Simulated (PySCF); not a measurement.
Geometry relaxation, with input and output: C$_{2}$H$_{6}$BrIn (part 1 of 2)

The run: geometry relaxation of C$_{2}$H$_{6}$BrIn. Method and program: PBE0-D3(BJ)/def2-SVP geometry optimisation, gas phase (PySCF 2.14.0).

The run did not end well. It belongs to a series of runs on one base structure; here: one ligand: Me to Br.

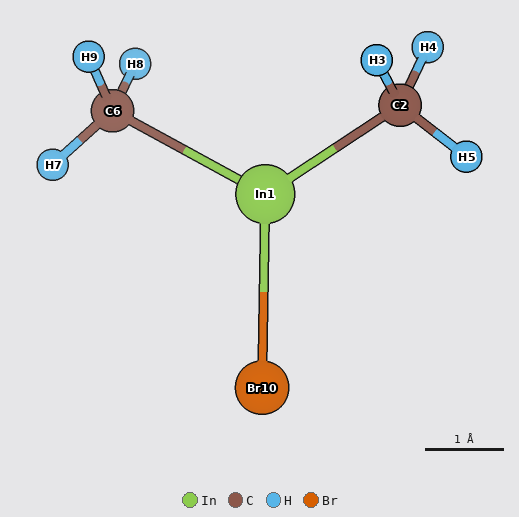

Fig. 1: The input geometry (ball-and-stick view, seen at a tilt; atoms are numbered from 1 in the order of the input). Sticks mark near contacts. Bond lengths as drawn: Br–In 2.48 Å, C–H 1.05 to 1.14 Å and C–In 2.15 to 2.35 Å.

Input file
```
{"job": {"xc": "PBE0", "basis": "def2-SVP", "d3": "d3bj", "grid": 1, "maxiter": 30, "shake": 0.03, "kind": "geom"}, "charge": 0, "multiplicity": 1}
In    -0.307880    -0.706230     0.006670
C      1.843150    -0.698280    -0.006960
H      2.138580    -0.217470     0.892500
H      2.301480    -0.090110    -0.860930
H      2.238690    -1.718050    -0.095770
C     -1.518920     1.303760    -0.003190
H     -2.552060     1.128220     0.070220
H     -1.214280     1.839370    -0.926940
H     -1.163420     1.883690     0.915240
Br    -1.640690    -2.801650     0.013560
```

The first line tells a small driver script what to run in PySCF; the rest is the geometry in Å.

Launched with:
```bash
OMP_NUM_THREADS=1 python <driver script> task.json out
```

What the program printed
```
step   0  E = -2843.38388652  max force = 0.060819
step   1  E = -2843.39613632  max force = 0.005624
step   2  E = -2843.39736513  max force = 0.006275
step   3  E = -2843.39787568  max force = 0.001697
step   4  E = -2843.39810565  max force = 0.002476
step   5  E = -2843.39821165  max force = 0.004039
step   6  E = -2843.39829188  max force = 0.002290
step   7  E = -2843.39588437  max force = 0.014496
step   8  E = -2843.39779815  max force = 0.008748
step   9  E = -2843.39837410  max force = 0.003045
step  10  E = -2843.39829905  max force = 0.001987
step  11  E = -2843.39834476  max force = 0.002066
step  12  E = -2843.39832751  max force = 0.001294
step  13  E = -2843.39831661  max force = 0.000961
step  14  E = -2843.39831062  max force = 0.000856
step  15  E = -2843.39830748  max force = 0.000855
step  16  E = -2843.39830906  max force = 0.000856
step  17  E = -2843.39830828  max force = 0.000856
step  18  E = -2843.39830780  max force = 0.000855
step  19  E = -2843.39830731  max force = 0.000854
step  20  E = -2843.39830683  max force = 0.000854
step  21  E = -2843.39830635  max force = 0.000853
step  22  E = -2843.39830586  max force = 0.000853
step  23  E = -2843.39830537  max force = 0.000851
step  24  E = -2843.39830488  max force = 0.000850
step  25  E = -2843.39830439  max force = 0.000849
step  26  E = -2843.39830389  max force = 0.000848
step  27  E = -2843.39830340  max force = 0.000847
step  28  E = -2843.39830290  max force = 0.000846
step  29  E = -2843.39830240  max force = 0.000845
step  30  E = -2843.39830190  max force = 0.000843
optimisation not converged
```

Trajectory as extended XYZ (Å, eV, eV/Å), 31 frames, from step=0 to step=30
```
10
Properties=species:S:1:pos:R:3:forces:R:3 step=0 energy=-77372.41654
In   -0.3079   -0.7062    0.0067   -0.7064   1.8554  -0.2168
C     1.8432   -0.6983   -0.0070    0.2680  -0.0483  -2.2685
H     2.1386   -0.2175    0.8925    0.5497   0.4393   1.3228
H     2.3015   -0.0901   -0.8609   -0.8046  -0.6101   0.8550
H     2.2387   -1.7181   -0.0958    0.0822  -0.0007   0.2477
C    -1.5189    1.3038   -0.0032    3.1275  -0.2755   0.8414
H    -2.5521    1.1282    0.0702   -1.7952  -0.2974  -0.0571
H    -1.2143    1.8394   -0.9269   -0.2410  -0.1388   0.3402
H    -1.1634    1.8837    0.9152   -0.3521  -0.5887  -1.0909
Br   -1.6407   -2.8016    0.0136   -0.1280  -0.3351   0.0263
10
Properties=species:S:1:pos:R:3:forces:R:3 step=1 energy=-77372.74987
In   -0.3266   -0.5671   -0.0080    0.2892  -0.1836  -0.0622
C     1.8312   -0.6662   -0.0147   -0.0320  -0.1473  -0.0067
H     2.1862   -0.1999    0.9178    0.0471  -0.0960   0.0035
H     2.2452   -0.0906   -0.8543   -0.0847   0.0801  -0.0698
H     2.1934   -1.6996   -0.0911    0.0237   0.0026   0.1117
C    -1.4618    1.2323    0.0033   -0.0695  -0.0763   0.1263
H    -2.5371    1.0225    0.0644    0.0152   0.1451  -0.0993
H    -1.1914    1.7816   -0.9073   -0.1674   0.1632  -0.0456
H    -1.1312    1.8023    0.8815   -0.0695   0.1751   0.0192
Br   -1.6832   -2.6920    0.0129    0.0479  -0.0628   0.0228
10
Properties=species:S:1:pos:R:3:forces:R:3 step=2 energy=-77372.78331
In   -0.2845   -0.5390   -0.0088   -0.1404   0.2239  -0.0097
C     1.8664   -0.7049   -0.0159   -0.0135  -0.0427   0.1519
H     2.2470   -0.2569    0.9185   -0.0097  -0.0578  -0.0935
H     2.2765   -0.1356   -0.8598    0.0159   0.0742  -0.0804
H     2.2026   -1.7475   -0.0859   -0.0410  -0.0072   0.0230
C    -1.5040    1.2632    0.0051    0.1086  -0.3227   0.0002
H    -2.5775    1.0296    0.0550    0.1026   0.0081  -0.0434
H    -1.2754    1.8390   -0.9020   -0.0598   0.0541  -0.0578
H    -1.2111    1.8619    0.8766   -0.0088   0.0936   0.0836
Br   -1.6153   -2.6865    0.0216    0.0462  -0.0235   0.0261
10
Properties=species:S:1:pos:R:3:forces:R:3 step=3 energy=-77372.79720
In   -0.2660   -0.4992   -0.0057   -0.0872   0.0538   0.0163
C     1.8751   -0.7137   -0.0162    0.0270   0.0229   0.0462
H     2.2762   -0.2825    0.9152   -0.0009   0.0023  -0.0516
H     2.2887   -0.1498   -0.8658    0.0247  -0.0109   0.0099
H     2.1799   -1.7658   -0.0843   -0.0429  -0.0062  -0.0293
C    -1.5134    1.2626    0.0045    0.0547   0.0038  -0.0155
H    -2.5789    1.0010    0.0454    0.0280  -0.0330   0.0026
H    -1.3157    1.8523   -0.9038   -0.0087  -0.0033  -0.0037
H    -1.2505    1.8823    0.8757   -0.0230  -0.0044  -0.0099
Br   -1.5708   -2.6640    0.0394    0.0282  -0.0250   0.0351
10
Properties=species:S:1:pos:R:3:forces:R:3 step=4 energy=-77372.80346
In   -0.2516   -0.4661    0.0008   -0.0136  -0.0418   0.0278
C     1.8845   -0.7149   -0.0184    0.0102   0.0314  -0.0229
H     2.3057   -0.2969    0.9079    0.0059   0.0197   0.0015
H     2.3071   -0.1617   -0.8711    0.0215  -0.0258   0.0106
H     2.1546   -1.7761   -0.0902   -0.0244  -0.0074  -0.0322
C    -1.5263    1.2640    0.0008   -0.0195   0.1273  -0.0492
H    -2.5823    0.9692    0.0373   -0.0190  -0.0401   0.0169
H    -1.3528    1.8599   -0.9093    0.0210  -0.0330   0.0106
H    -1.2924    1.8990    0.8696   -0.0055  -0.0324  -0.0149
Br   -1.5219   -2.6532    0.0771    0.0234   0.0020   0.0517
10
Properties=species:S:1:pos:R:3:forces:R:3 step=5 energy=-77372.80635
In   -0.2202   -0.4006    0.0155    0.1007  -0.1178   0.0538
C     1.9052   -0.7109   -0.0287   -0.0008   0.0449  -0.1455
H     2.3646   -0.3192    0.8881    0.0164   0.0230   0.0747
H     2.3473   -0.1842   -0.8888   -0.0003  -0.0423   0.0222
H     2.1029   -1.7875   -0.1071    0.0206  -0.0076  -0.0119
C    -1.5604    1.2656   -0.0124   -0.1330   0.2077  -0.0745
H    -2.5932    0.8988    0.0205   -0.0608  -0.0347   0.0288
H    -1.4305    1.8638   -0.9286    0.0601  -0.0590   0.0254
H    -1.3830    1.9258    0.8513    0.0274  -0.0663  -0.0214
Br   -1.4080   -2.6283    0.1945   -0.0303   0.0521   0.0484
10
Properties=species:S:1:pos:R:3:forces:R:3 step=6 energy=-77372.80853
In   -0.2169   -0.3946    0.0202    0.1177  -0.0837   0.0418
C     1.9101   -0.7101   -0.0339   -0.0182   0.0317  -0.1175
H     2.3730   -0.3201    0.8827    0.0094   0.0065   0.0560
H     2.3561   -0.1892   -0.8947   -0.0089  -0.0237   0.0075
H     2.1005   -1.7882   -0.1122    0.0228  -0.0072   0.0002
C    -1.5674    1.2663   -0.0176   -0.1053   0.1161  -0.0532
H    -2.5973    0.8902    0.0184   -0.0365  -0.0172   0.0123
H    -1.4347    1.8582   -0.9365    0.0404  -0.0340   0.0137
H    -1.3914    1.9261    0.8457    0.0243  -0.0360  -0.0137
Br   -1.4074   -2.6152    0.2324   -0.0459   0.0475   0.0529
10
Properties=species:S:1:pos:R:3:forces:R:3 step=7 energy=-77372.74302
In   -0.1486   -0.2767    0.0668    0.2265   0.2411  -0.1257
C     1.9633   -0.7386   -0.1151   -0.1523  -0.0968   0.2518
H     2.4837   -0.3881    0.7962   -0.0951  -0.0991  -0.1540
H     2.4674   -0.3175   -0.9901   -0.0706   0.2170  -0.1477
H     2.0212   -1.8358   -0.1735    0.0545   0.0472   0.1057
C    -1.6430    1.2798   -0.0977    0.2628  -0.7454   0.1926
H    -2.6153    0.7640   -0.0100    0.1748   0.2406  -0.1743
H    -1.5003    1.7957   -1.0472   -0.2001   0.2902  -0.1598
H    -1.4957    1.9437    0.7562   -0.0400   0.3477   0.0805
Br   -1.4080   -2.3032    0.8187   -0.1605  -0.4425   0.1311
10
Properties=species:S:1:pos:R:3:forces:R:3 step=8 energy=-77372.79509
In   -0.1887   -0.3530    0.0512    0.1176   0.1393  -0.0490
C     1.9362   -0.7271   -0.0764   -0.0852  -0.0676   0.1485
H     2.4230   -0.3481    0.8390   -0.0510  -0.0798  -0.0816
H     2.4074   -0.2510   -0.9448   -0.0542   0.1027  -0.0655
H     2.0782   -1.8149   -0.1438    0.0147   0.0108   0.0741
C    -1.5980    1.2781   -0.0600    0.1214  -0.4498   0.1178
H    -2.6096    0.8470    0.0034    0.1118   0.1088  -0.0792
H    -1.4425    1.8220   -0.9969   -0.1099   0.1508  -0.0678
H    -1.4198    1.9355    0.7977   -0.0253   0.1821   0.0560
Br   -1.4615   -2.4653    0.5351   -0.0398  -0.0974  -0.0533
10
Properties=species:S:1:pos:R:3:forces:R:3 step=9 energy=-77372.81077
In   -0.1989   -0.3756    0.0414    0.0131   0.0455  -0.0045
C     1.9223   -0.7220   -0.0566   -0.0125  -0.0343   0.0266
H     2.3983   -0.3402    0.8601   -0.0120  -0.0325  -0.0271
H     2.3755   -0.2193   -0.9221   -0.0186   0.0238  -0.0218
H     2.0911   -1.8049   -0.1301    0.0125  -0.0049   0.0184
C    -1.5795    1.2742   -0.0413    0.0437  -0.1566   0.0335
H    -2.6016    0.8729    0.0053    0.0328   0.0256  -0.0289
H    -1.4339    1.8427   -0.9695   -0.0281   0.0323  -0.0188
H    -1.4051    1.9365    0.8180   -0.0047   0.0406   0.0037
Br   -1.4436   -2.5411    0.3993   -0.0261   0.0604   0.0188
10
Properties=species:S:1:pos:R:3:forces:R:3 step=10 energy=-77372.80872
In   -0.1866   -0.3520    0.0439    0.0463   0.0336  -0.0008
C     1.9279   -0.7332   -0.0589   -0.0178  -0.0178   0.0225
H     2.4141   -0.3610    0.8560   -0.0104  -0.0211  -0.0180
H     2.3863   -0.2391   -0.9264   -0.0068   0.0197  -0.0185
H     2.0758   -1.8193   -0.1311    0.0041  -0.0026   0.0127
C    -1.5841    1.2786   -0.0451    0.0232  -0.1022   0.0162
H    -2.5994    0.8606    0.0012    0.0315   0.0167  -0.0181
H    -1.4513    1.8481   -0.9748   -0.0164   0.0261  -0.0130
H    -1.4239    1.9478    0.8117   -0.0002   0.0347   0.0094
Br   -1.4341   -2.5071    0.4281   -0.0535   0.0128   0.0075
10
Properties=species:S:1:pos:R:3:forces:R:3 step=11 energy=-77372.80997
In   -0.1922   -0.3639    0.0410    0.0315   0.0336  -0.0022
C     1.9255   -0.7298   -0.0566   -0.0168  -0.0212   0.0201
H     2.4052   -0.3518    0.8593   -0.0093  -0.0230  -0.0213
H     2.3808   -0.2307   -0.9230   -0.0110   0.0176  -0.0170
H     2.0862   -1.8140   -0.1285    0.0003  -0.0040   0.0114
C    -1.5804    1.2763   -0.0419    0.0366  -0.1063   0.0190
H    -2.5997    0.8683    0.0047    0.0293   0.0143  -0.0222
H    -1.4419    1.8466   -0.9705   -0.0229   0.0262  -0.0140
H    -1.4117    1.9418    0.8162   -0.0052   0.0350   0.0047
Br   -1.4471   -2.5196    0.4038   -0.0324   0.0278   0.0215
10
Properties=species:S:1:pos:R:3:forces:R:3 step=12 energy=-77372.80950
In   -0.1882   -0.3585    0.0405    0.0264   0.0236   0.0007
C     1.9271   -0.7333   -0.0564   -0.0149  -0.0149   0.0029
H     2.4083   -0.3569    0.8591   -0.0041  -0.0161  -0.0115
H     2.3834   -0.2354   -0.9235   -0.0114   0.0096  -0.0077
H     2.0841   -1.8181   -0.1276   -0.0031  -0.0053   0.0075
C    -1.5802    1.2767   -0.0421    0.0425  -0.0665   0.0141
H    -2.5974    0.8648    0.0045    0.0172   0.0066  -0.0182
H    -1.4458    1.8486   -0.9707   -0.0207   0.0187  -0.0072
H    -1.4147    1.9441    0.8157   -0.0073   0.0242  -0.0028
Br   -1.4520   -2.5087    0.4049   -0.0247   0.0201   0.0220
10
Properties=species:S:1:pos:R:3:forces:R:3 step=13 energy=-77372.80920
In   -0.1862   -0.3559    0.0403    0.0234   0.0194   0.0023
C     1.9280   -0.7350   -0.0563   -0.0139  -0.0128  -0.0031
H     2.4098   -0.3594    0.8589   -0.0022  -0.0133  -0.0077
H     2.3847   -0.2378   -0.9237   -0.0107   0.0065  -0.0047
H     2.0829   -1.8200   -0.1272   -0.0044  -0.0053   0.0058
C    -1.5801    1.2770   -0.0422    0.0440  -0.0494   0.0111
H    -2.5963    0.8629    0.0045    0.0119   0.0034  -0.0163
H    -1.4479    1.8497   -0.9707   -0.0192   0.0152  -0.0050
H    -1.4163    1.9453    0.8154   -0.0077   0.0199  -0.0045
Br   -1.4539   -2.5034    0.4055   -0.0213   0.0165   0.0221
10
Properties=species:S:1:pos:R:3:forces:R:3 step=14 energy=-77372.80904
In   -0.1852   -0.3545    0.0401    0.0217   0.0174   0.0030
C     1.9284   -0.7358   -0.0563   -0.0133  -0.0118  -0.0054
H     2.4106   -0.3607    0.8588   -0.0014  -0.0122  -0.0062
H     2.3854   -0.2391   -0.9238   -0.0102   0.0052  -0.0036
H     2.0822   -1.8210   -0.1270   -0.0049  -0.0054   0.0050
C    -1.5801    1.2772   -0.0422    0.0440  -0.0417   0.0096
H    -2.5957    0.8619    0.0044    0.0098   0.0021  -0.0153
H    -1.4489    1.8502   -0.9707   -0.0183   0.0136  -0.0042
H    -1.4171    1.9459    0.8152   -0.0079   0.0179  -0.0050
Br   -1.4549   -2.5009    0.4058   -0.0195   0.0148   0.0221
10
Properties=species:S:1:pos:R:3:forces:R:3 step=15 energy=-77372.80895
In   -0.1847   -0.3539    0.0401    0.0209   0.0164   0.0034
C     1.9286   -0.7362   -0.0563   -0.0129  -0.0112  -0.0064
H     2.4110   -0.3614    0.8588   -0.0011  -0.0116  -0.0056
H     2.3857   -0.2397   -0.9238   -0.0100   0.0045  -0.0030
H     2.0819   -1.8215   -0.1269   -0.0052  -0.0053   0.0046
C    -1.5800    1.2773   -0.0423    0.0440  -0.0380   0.0089
H    -2.5954    0.8615    0.0044    0.0088   0.0015  -0.0149
H    -1.4495    1.8505   -0.9708   -0.0179   0.0128  -0.0039
H    -1.4175    1.9462    0.8151   -0.0079   0.0170  -0.0052
Br   -1.4554   -2.4996    0.4060   -0.0187   0.0140   0.0221
10
Properties=species:S:1:pos:R:3:forces:R:3 step=16 energy=-77372.80900
In   -0.1849   -0.3542    0.0401    0.0217   0.0170   0.0032
C     1.9285   -0.7360   -0.0563   -0.0131  -0.0116  -0.0059
H     2.4108   -0.3610    0.8588   -0.0014  -0.0120  -0.0061
H     2.3855   -0.2394   -0.9238   -0.0102   0.0047  -0.0031
H     2.0820   -1.8213   -0.1270   -0.0051  -0.0050   0.0048
C    -1.5801    1.2772   -0.0423    0.0440  -0.0400   0.0092
H    -2.5956    0.8617    0.0044    0.0093   0.0018  -0.0151
H    -1.4492    1.8504   -0.9708   -0.0182   0.0132  -0.0042
H    -1.4173    1.9461    0.8152   -0.0079   0.0175  -0.0050
Br   -1.4551   -2.5002    0.4059   -0.0192   0.0144   0.0221
```

Time and hardware: the PBE0-D3(BJ)/def2-SVP geometry optimisation behind this (10 atoms in its input) lasted 2.2 min of wall time on one thread of Intel Xeon 6975P-C, with a peak memory of 0.47 GiB. The host was shared with other jobs.
